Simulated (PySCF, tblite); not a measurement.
# C2H11FSeSi3: geometry, infrared bands and NMR shifts

Wanted: the infrared bands and NMR shifts of C2H11FSeSi3 (`F[SiH2][C@H]([SiH3])C[Se][SiH3]`), by calculation.

Programs: tblite 0.8.0 and PySCF 2.14.0, with density-fitted response routines of our own. Each step states its level of theory. These are calculated values for one molecule in the gas phase, unless marked as measured. Atoms count from 0, in the outputs and in this text.

## (1) Starting geometry

18 atoms, charge 0, multiplicity 1; geometry from: force field or distance geometry start.

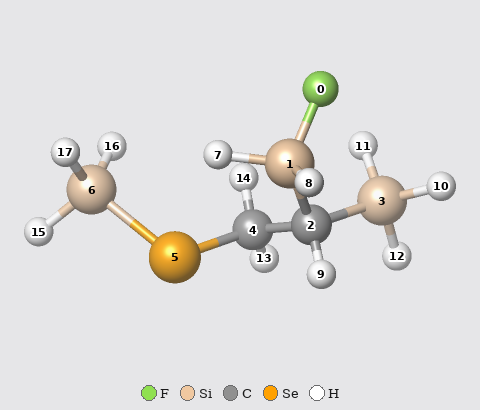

The starting geometry (fluorine green, silicon light orange, carbon grey, selenium orange, hydrogen white), atoms numbered.

## (2) Relaxing the molecule with GFN2-xTB

What the job is given:

```
{"job": {"kind": "relax", "xc": "GFN2-xTB", "basis": "xTB"}, "charge": 0, "multiplicity": 1}
F     -1.308000     0.569000     2.140200
Si    -0.706700     1.362000     0.768700
C     -1.155700     0.439600    -0.771800
Si    -2.579300    -0.732700    -0.555600
C      0.047200    -0.419900    -1.131000
Se     1.617800     0.657300    -1.448100
Si     3.348900    -0.298200    -0.306000
H      0.755700     1.370300     0.933500
H     -1.128400     2.777500     0.759900
H     -1.383900     1.153500    -1.621000
H     -3.789400    -0.076300    -0.051700
H     -2.161200    -1.852600     0.296700
H     -2.888900    -1.308300    -1.877600
H     -0.186800    -1.134500    -1.926300
H      0.253900    -0.986500    -0.188700
H      4.416600    -0.541700    -1.281700
H      2.959700    -1.594500     0.260200
H      3.879600     0.622400     0.723700
```

The run is started by

```console
$ OMP_NUM_THREADS=1 python probes_run.py task.json out
```

One launch serves the whole session: the jobs run in the order shown.

The program printed:

```text
step      E/eV     max force
  0    -627.22103    2.146
  1    -627.41094    1.050
  2    -627.48847    0.782
  3    -627.53387    0.782
  4    -627.59465    0.566
  5    -627.62793    0.444
  6    -627.65308    0.471
  7    -627.67093    0.385
  8    -627.68484    0.318
  9    -627.69605    0.244
 10    -627.70892    0.321
 11    -627.72245    0.311
 12    -627.73394    0.312
 13    -627.74247    0.227
 14    -627.74912    0.192
 15    -627.75498    0.209
 16    -627.76029    0.167
 17    -627.76427    0.119
 18    -627.76703    0.124
 19    -627.76932    0.120
 20    -627.77160    0.134
 21    -627.77379    0.095
 22    -627.77548    0.079
 23    -627.77649    0.066
 24    -627.77711    0.055
 25    -627.77757    0.048
 26    -627.77796    0.050
 27    -627.77828    0.043
 28    -627.77854    0.036
 29    -627.77873    0.034
 30    -627.77889    0.039
 31    -627.77905    0.038
 32    -627.77922    0.038
 33    -627.77937    0.030
 34    -627.77950    0.028
 35    -627.77960    0.025
 36    -627.77972    0.035
 37    -627.77988    0.033
 38    -627.78010    0.038
 39    -627.78034    0.043
 40    -627.78061    0.046
 41    -627.78092    0.053
 42    -627.78124    0.043
 43    -627.78153    0.046
 44    -627.78179    0.039
 45    -627.78208    0.043
 46    -627.78247    0.050
 47    -627.78289    0.047
 48    -627.78322    0.048
 49    -627.78346    0.049
 50    -627.78370    0.048
 51    -627.78405    0.047
 52    -627.78451    0.046
 53    -627.78499    0.056
 54    -627.78542    0.056
 55    -627.78589    0.051
 56    -627.78650    0.062
 57    -627.78719    0.064
 58    -627.78771    0.041
 59    -627.78805    0.045
 60    -627.78838    0.052
 61    -627.78888    0.087
 62    -627.78967    0.106
 63    -627.79050    0.078
 64    -627.79100    0.038
 65    -627.79123    0.037
 66    -627.79145    0.063
 67    -627.79174    0.067
 68    -627.79262    0.052
 69    -627.79305    0.043
 70    -627.79333    0.038
 71    -627.79349    0.027
 72    -627.79367    0.028
 73    -627.79386    0.028
 74    -627.79404    0.027
 75    -627.79419    0.033
 76    -627.79435    0.031
 77    -627.79455    0.030
 78    -627.79476    0.027
 79    -627.79492    0.026
 80    -627.79505    0.033
 81    -627.79519    0.033
 82    -627.79541    0.039
 83    -627.79570    0.039
 84    -627.79601    0.038
 85    -627.79630    0.045
 86    -627.79664    0.057
 87    -627.79722    0.081
 88    -627.79831    0.098
 89    -627.80014    0.115
 90    -627.80229    0.118
 91    -627.80404    0.118
 92    -627.79708    0.517
 93    -627.80623    0.073
 94    -627.80707    0.076
 95    -627.80823    0.213
 96    -627.81004    0.074
 97    -627.81112    0.068
 98    -627.81252    0.180
 99    -627.81422    0.082
100    -627.81488    0.065
101    -627.81607    0.085
102    -627.81718    0.058
103    -627.81852    0.057
104    -627.81998    0.048
105    -627.82049    0.044
106    -627.82093    0.068
107    -627.82146    0.079
108    -627.82244    0.078
109    -627.82369    0.073
110    -627.82486    0.055
111    -627.82554    0.049
112    -627.82595    0.044
113    -627.82630    0.067
114    -627.82686    0.054
115    -627.82779    0.044
116    -627.82868    0.058
117    -627.82920    0.061
118    -627.82958    0.043
119    -627.82983    0.027
120    -627.82997    0.022
121    -627.83008    0.030
122    -627.83021    0.034
123    -627.83036    0.025
124    -627.83046    0.027
125    -627.83058    0.024
126    -627.83068    0.029
127    -627.83080    0.036
128    -627.83097    0.040
129    -627.83120    0.038
130    -627.83151    0.043
131    -627.83187    0.046
132    -627.83219    0.043
133    -627.83247    0.049
134    -627.83276    0.056
135    -627.83316    0.070
136    -627.83383    0.067
137    -627.83454    0.045
138    -627.83488    0.033
139    -627.83514    0.033
140    -627.83538    0.038
141    -627.83565    0.038
142    -627.83585    0.040
143    -627.83603    0.034
144    -627.83615    0.041
145    -627.83630    0.035
146    -627.83647    0.038
147    -627.83675    0.036
148    -627.83697    0.031
149    -627.83713    0.037
150    -627.83724    0.027
151    -627.83735    0.023
152    -627.83745    0.016
153    -627.83753    0.020
154    -627.83762    0.026
155    -627.83771    0.027
156    -627.83782    0.022
157    -627.83794    0.020
158    -627.83806    0.024
159    -627.83816    0.029
160    -627.83826    0.026
161    -627.83834    0.023
162    -627.83843    0.020
163    -627.83853    0.023
164    -627.83864    0.029
165    -627.83875    0.028
166    -627.83883    0.020
167    -627.83888    0.013
168    -627.83890    0.010
```

Hardware: 1 thread of Arm Neoverse N1, shared host.

The steps of the relaxation: (not every step is listed)

```tsv
step	energy from step 0 (eV)	largest force (eV/Å)
0	0.0000	2.1464
1	-0.1899	1.0497
2	-0.2674	0.7823
3	-0.3128	0.7825
4	-0.3736	0.5662
5	-0.4069	0.4442
6	-0.4321	0.4713
7	-0.4499	0.3850
8	-0.4638	0.3184
23	-0.5555	0.0658
38	-0.5591	0.0383
53	-0.5640	0.0562
68	-0.5716	0.0516
83	-0.5747	0.0388
98	-0.5915	0.1802
113	-0.6053	0.0670
128	-0.6099	0.0403
143	-0.6150	0.0345
158	-0.6170	0.0240
163	-0.6175	0.0230
164	-0.6176	0.0287
165	-0.6177	0.0282
166	-0.6178	0.0198
167	-0.6178	0.0125
168	-0.6179	0.0099
```

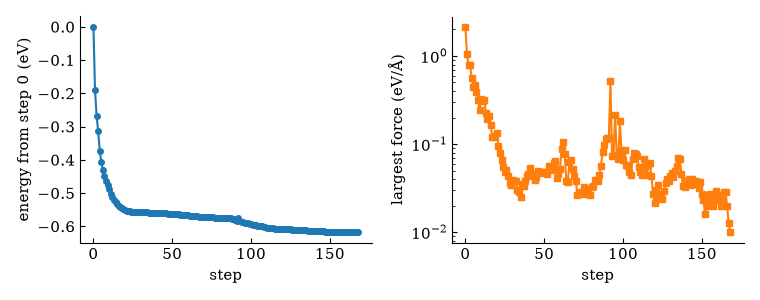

Energy and largest force along the relaxation.

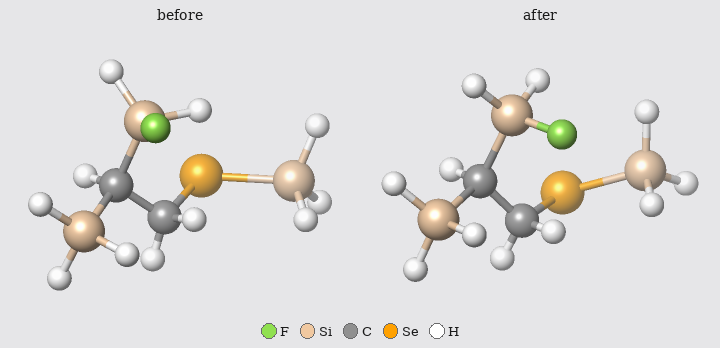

The geometry before (left) and after (right).

Distances of close pairs at the start and the end, largest changes first:

```tsv
bond	before (Å)	after (Å)	change (Å)
F0–Si1	1.695	1.615	-0.080
C4–Se5	1.931	1.997	+0.066
C2–Si3	1.857	1.915	+0.058
Si1–C2	1.851	1.899	+0.048
C2–H9	1.133	1.095	-0.038
C4–H14	1.119	1.090	-0.029
Si1–H8	1.477	1.454	-0.023
Si6–H17	1.480	1.460	-0.019
```

The final coordinates are the input of the step that follows.

## (3) Infrared spectrum with GFN2-xTB

What the job is given:

```
{"job": {"kind": "ir", "xc": "GFN2-xTB", "basis": "xTB"}, "charge": 0, "multiplicity": 1}
F      0.080326     0.200113     1.798320
Si    -0.452395     1.317256     0.761417
C     -0.992682     0.371082    -0.794240
Si    -2.628385    -0.588463    -0.528339
C      0.054189    -0.601541    -1.299494
Se     1.764925     0.231477    -1.905730
Si     3.127515    -0.233586    -0.142719
H      0.680421     2.209180     0.570609
H     -1.582677     1.947283     1.423930
H     -1.179697     1.108211    -1.581568
H     -3.679983     0.369630    -0.187495
H     -2.459368    -1.568863     0.543753
H     -2.966752    -1.281156    -1.774317
H     -0.301016    -1.139939    -2.181139
H      0.328207    -1.328377    -0.534573
H      4.440357    -0.478969    -0.727424
H      2.588683    -1.425071     0.503184
H      3.169576     0.898051     0.779407
```

The program printed:

```text
mode    cm-1     km/mol
  1       7.5      1.08
  2      41.9      3.30
  3      51.6      0.53
  4      77.2      0.82
  5     104.6      1.40
  6     125.1      0.67
  7     138.7      6.58
  8     172.4      3.32
  9     191.8      0.20
 10     245.6      1.55
 11     344.8      7.40
 12     372.4     31.41
 13     488.0     50.67
 14     512.9     27.44
 15     516.3     36.17
 16     524.7     26.24
 17     531.6     68.51
 18     552.0     47.47
 19     583.7      8.63
 20     634.3     13.49
 21     719.9    113.14
 22     745.5    240.94
 23     754.8    295.15
 24     768.1    208.03
 25     770.7     53.03
 26     778.5    458.80
 27     784.4    290.30
 28     792.5    254.51
 29     800.5    134.17
 30     810.5    395.07
 31     881.8     78.55
 32    1052.5     84.73
 33    1103.4     32.52
 34    1111.7     38.87
 35    1232.4     61.73
 36    1273.7     16.60
 37    1443.2      0.05
 38    2254.8    282.50
 39    2270.7    178.28
 40    2277.7    223.49
 41    2281.4    314.88
 42    2296.8    188.90
 43    2308.4    321.39
 44    2329.2    398.74
 45    2351.6    181.41
 46    2925.1     20.55
 47    2944.7     22.50
 48    2969.3     20.00
```

The strongest bands and the atoms that carry them (share of the mass-weighted mode):

```tsv
cm⁻¹	km/mol	atoms
755	295.1	H16 37 %, H17 32 %, H15 12 %
778	458.8	H12 16 %, H15 16 %, H17 15 %, H10 13 %
784	290.3	H11 40 %, H12 32 %
810	395.1	F0 31 %, Si1 24 %
2255	282.5	H12 95 %
2281	314.9	H17 94 %
2308	321.4	H15 89 %
2329	398.7	H7 57 %, H8 35 %
```

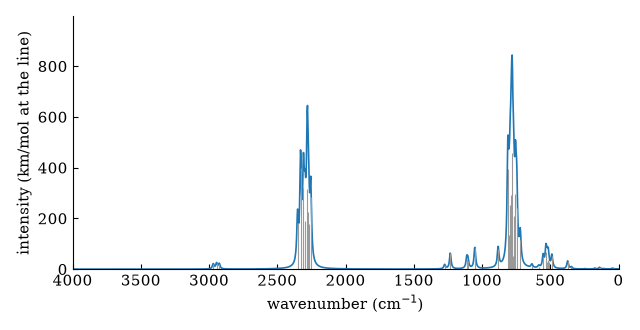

The infrared spectrum from these modes, unscaled. Lines are broadened to a width of 14 cm⁻¹ (Lorentzian).

## (4) Shielding tensors: PBE0/pcSseg-1

The job, as its differences from that of step 3:

```diff
@@ -1,2 +1,2 @@
-{"job": {"kind": "ir", "xc": "GFN2-xTB", "basis": "xTB"}, "charge": 0, "multiplicity": 1}
+{"job": {"kind": "nmr", "xc": "PBE0", "basis": "pcSseg-1"}, "charge": 0, "multiplicity": 1}
 F      0.080326     0.200113     1.798320
```

With the program's defaults for keys left out, this is: GIAO PBE0/pcSseg-1 NMR shielding, non-relativistic, gas phase.

The program printed:

```text
coarse grid: 69424 points
cycle   1  E = -3451.5456935158  dE = -7.365e-01  |g| = 8.571e-01  |ddm| = 3.932e+00
cycle   2  E = -3451.4986811045  dE =  4.701e-02  |g| = 8.951e-01  |ddm| = 1.138e+00
cycle   3  E = -3451.6080415878  dE = -1.094e-01  |g| = 2.097e-01  |ddm| = 8.088e-01
cycle   4  E = -3451.6142903153  dE = -6.249e-03  |g| = 3.357e-02  |ddm| = 1.624e-01
cycle   5  E = -3451.6144433276  dE = -1.530e-04  |g| = 1.164e-02  |ddm| = 3.458e-02
cycle   6  E = -3451.6144765589  dE = -3.323e-05  |g| = 1.934e-03  |ddm| = 1.129e-02
cycle   7  E = -3451.6144771633  dE = -6.043e-07  |g| = 5.372e-04  |ddm| = 2.288e-03
final grid: 141968 points
cycle   8  E = -3451.6145750646  dE = -9.144e-08  |g| = 7.649e-04  |ddm| = 3.143e-03
cycle   9  E = -3451.6145748960  dE =  1.686e-07  |g| = 1.139e-03  |ddm| = 1.892e-03
cycle  10  E = -3451.6145752059  dE = -3.099e-07  |g| = 9.332e-05  |ddm| = 1.112e-03
cycle  11  E = -3451.6145752082  dE = -2.333e-09  |g| = 1.118e-05  |ddm| = 1.161e-04
cycle  12  E = -3451.6145752082  dE = -3.092e-11  |g| = 6.749e-06  |ddm| = 2.125e-05
converged SCF energy = -3451.6145752082

GIAO shielding tensors (ppm)
atom      isotropic    diamagn.    paramagn.     s11        s22        s33       span
  0 F      409.826     473.129     -63.302    374.367    412.347    442.765     68.399
  1 Si     344.995     879.167    -534.171    297.836    334.233    402.917    105.081
  2 C      169.000     258.435     -89.435    157.933    168.201    180.866     22.932
  3 Si     418.570     880.038    -461.468    381.293    406.313    468.103     86.810
  4 C      150.177     249.054     -98.877    121.425    149.238    179.868     58.443
  5 Se    1973.738    3001.306   -1027.568   1470.517   1807.776   2642.920   1172.403
  6 Si     394.659     879.189    -484.530    351.903    374.445    457.631    105.728
  7 H       26.030      30.059      -4.029     22.865     25.413     29.812      6.947
  8 H       26.613      29.521      -2.908     23.217     24.479     32.142      8.926
  9 H       31.327      32.831      -1.504     25.889     31.436     36.655     10.765
 10 H       27.591      28.917      -1.326     23.707     25.312     33.754     10.048
 11 H       27.754      29.136      -1.382     23.961     26.625     32.677      8.716
 12 H       27.873      29.226      -1.353     23.979     26.253     33.387      9.408
 13 H       28.346      32.128      -3.782     19.527     29.787     35.724     16.197
 14 H       29.071      33.404      -4.333     23.449     29.958     33.807     10.359
 15 H       26.877      28.155      -1.278     22.176     24.494     33.961     11.785
 16 H       26.974      29.473      -2.499     23.584     25.184     32.152      8.568
 17 H       26.781      29.127      -2.346     22.561     25.244     32.538      9.976
```

It took 93 s on 1 thread of Arm Neoverse N1, shared host; peak memory 1.1 GiB.

The references, computed at this level on geometries of the same kind, shield at (ppm): 1H TMS 31.72, 13C TMS 186.9, 29Si TMS 349.2, 19F CFCl3 170.9, 77Se Me2Se 1758. Their shielding less the atom's gives the shift. The references are single molecules in the gas phase, so shifts against H2O, NH3, PH3, H3PO4 or CFCl3 are not on the usual liquid scales and can be off by tens of ppm. Atoms listed in one row are averaged.

```tsv
atoms	environment	σ (ppm)	δ (ppm)
C4	sp3 CH2 bonded to Se	150.2	36.7
C2	sp3 CH bonded to 2 Si	169.0	17.9
H7	hydrogen on a silicon bonded to C, F	26.03	5.69
H8	hydrogen on a silicon bonded to C, F	26.61	5.10
H15, H16, H17	hydrogen on a silicon bonded to Se	26.88	4.84
H10, H11, H12	hydrogen on a silicon bonded to C	27.74	3.98
H13	hydrogen on an sp3 CH2 bonded to Se	28.35	3.37
H14	hydrogen on an sp3 CH2 bonded to Se	29.07	2.65
H9	hydrogen on an sp3 CH bonded to 2 Si	31.33	0.39
F0	fluorine bonded to Si	409.8	-238.9
Si1	silicon bonded to C, F, 2 H	345.0	4.2
Si6	silicon bonded to Se, 3 H	394.7	-45.5
Si3	silicon bonded to C, 3 H	418.6	-69.4
Se5	selenium bonded to C, Si	1974	-215
```

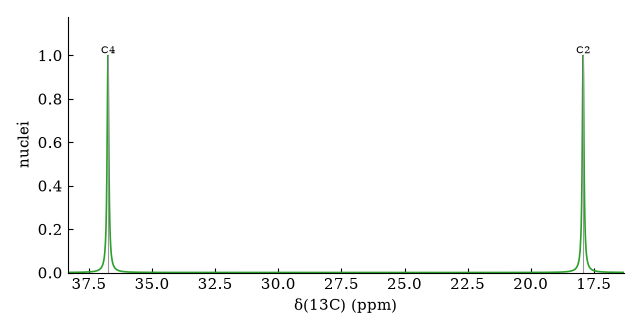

13C lines at the computed shifts, without couplings. Lines are broadened to a width of 0.08 ppm (Lorentzian).

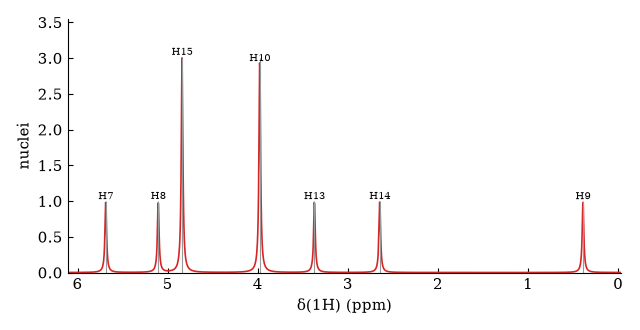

1H lines at the computed shifts, without couplings. Lines are broadened to a width of 0.02 ppm (Lorentzian).

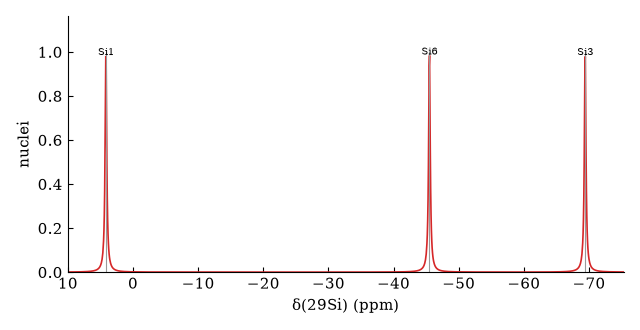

29Si lines at the computed shifts, without couplings. Lines are broadened to a width of 0.29 ppm (Lorentzian).

The run also stored atomic charges by several schemes (e):

```tsv
atoms	Mulliken	IAO	Hirshfeld	ESP fit
F0	-0.44	-0.55	-0.20	-0.25
Si1	0.95	1.07	0.41	0.42
C2	-0.80	-0.67	-0.20	-0.15
Si3	0.49	0.59	0.31	0.30
C4	-0.27	-0.34	-0.08	-0.35
Se5	-0.36	-0.14	-0.05	-0.22
Si6	0.49	0.48	0.27	0.25
```

Hirshfeld charges:

F0 -0.20; Si1 0.41; C2 -0.20; Si3 0.31; C4 -0.08; Se5 -0.05; Si6 0.27; H7 -0.08; H8 -0.08; H9 0.04; H10 -0.07; H11 -0.07; H12 -0.07; H13 0.04; H14 0.04; H15 -0.07; H16 -0.07; H17 -0.07

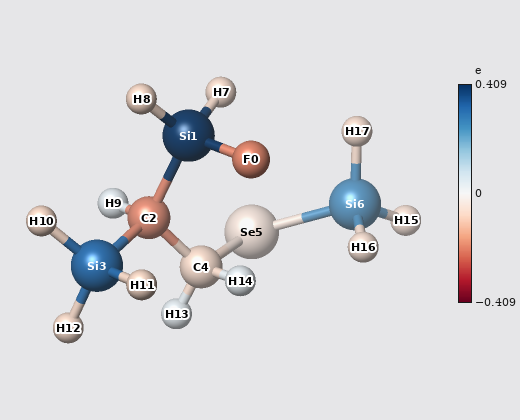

Hirshfeld charges, as colours on the atoms.

Mayer bond orders: F0–Si1 0.88, Si1–C2 0.87, C2–Si3 0.87, C2–C4 0.99, C4–Se5 1.01, Se5–Si6 0.94.

## (5) Outcome

```
                                                              quantity                                         value
                             strongest single infrared mode (GFN2-xTB)                          778 cm⁻¹, 459 km/mol
                                          zero-point energy (GFN2-xTB)                                 70.4 kcal/mol
                                13C shifts against TMS (PBE0/pcSseg-1)                                36.7, 17.9 ppm
1H shifts against TMS (PBE0/pcSseg-1, means over atoms taken as alike)  5.69, 5.10, 4.84, 3.98, 3.37, 2.65, 0.39 ppm
                              19F shifts against CFCl3 (PBE0/pcSseg-1)                                    -238.9 ppm
                               29Si shifts against TMS (PBE0/pcSseg-1)                         4.2, -45.5, -69.4 ppm
                             77Se shifts against Me2Se (PBE0/pcSseg-1)                                      -215 ppm
```

**Reading.** Over 168 steps the energy fell by 0.618 eV; of the close pairs, F0–Si1 changed most, 1.695 to 1.615 Å. No mode is imaginary among the 48: a minimum at this level. The strongest single mode, at 778 cm⁻¹, has its largest shares on H12, H15, H17 and H10 (the list is cut at 4 atoms). Unscaled tight-binding wavenumbers are off by several per cent, some by more. Its intensities can rank the bands wrongly. At PBE0/pcSseg-1: The largest span, 1172 ppm, is at Se5, where the paramagnetic term is -1028 ppm. Spin-orbit coupling is left out, which matters for shieldings and couplings at and beside the heavy atoms.
